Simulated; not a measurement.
# FH5SeSn: the cost of one run

The runs use an electronic-structure code, Gaussian basis; PBE0-D4, def2-SVP first, then def2-TZVP.

143 further runs of the same task are left out: 143 set aside as unsound or not needed.

## Step 1: Starting geometry

The guess: 8 atoms, charge 0, spin multiplicity 1.

Atoms are counted from 1 here; the program's logs count them from 0.

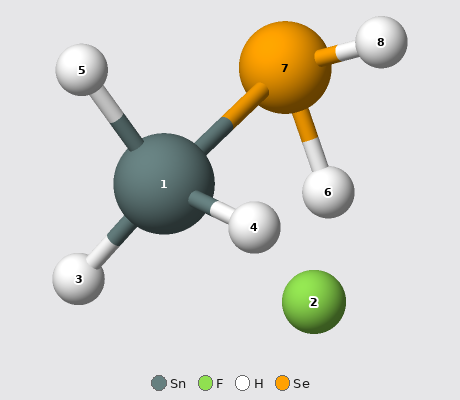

The starting geometry (tin teal, fluorine green, hydrogen white, selenium orange); atoms are numbered from 1 in the order of the file.

Coordinates:

```xyz
8
FH5SeSn
Sn   -0.89280   -0.48980   -0.30090
F     1.42120   -1.05780    0.59890
H    -0.40210   -1.65800   -1.38640
H    -1.22680   -0.88170    1.29080
H    -2.21560    0.37890   -0.95490
H     1.71600    0.30100    0.15920
Se    0.93440    1.48850   -0.37960
H     0.66570    1.91890    0.97290
```

Distances that are to change: Sn1–Se7 2.69 Å, F2–H6 1.46 Å, Sn1–F2 2.55 Å, H6–Se7 1.52 Å.

## Step 2: Constrained relaxation of the guess

The input, hold/in.yaml:

```yaml
crystal:
  periodic: [false, false, false]
  atoms:
    - {symbol: Sn, position_ang: [-0.892800, -0.489800, -0.300900]}
    - {symbol: F, position_ang: [1.421200, -1.057800, 0.598900]}
    - {symbol: H, position_ang: [-0.402100, -1.658000, -1.386400]}
    - {symbol: H, position_ang: [-1.226800, -0.881700, 1.290800]}
    - {symbol: H, position_ang: [-2.215600, 0.378900, -0.954900]}
    - {symbol: H, position_ang: [1.716000, 0.301000, 0.159200]}
    - {symbol: Se, position_ang: [0.934400, 1.488500, -0.379600]}
    - {symbol: H, position_ang: [0.665700, 1.918900, 0.972900]}
basis:
  gaussian: {orbitals: def2-SVP}
hamiltonian: {xc: pbe0, dispersion: d4}
relax: {f_tol: 0.04, max_steps: 150, escape_saddle: false, constraints: [{distance: [0, 6]}, {distance: [1, 5]}, {distance: [0, 1]}, {distance: [5, 6]}]}
```

Launch:

```sh
$ dft run in.yaml --threads 4 --pin off --events-out ev --progress --plain --max-ram 9574MiB
```

**Question.** How long does this run take on 4 threads of Arm Neoverse V1, shared host?

About 13 s.
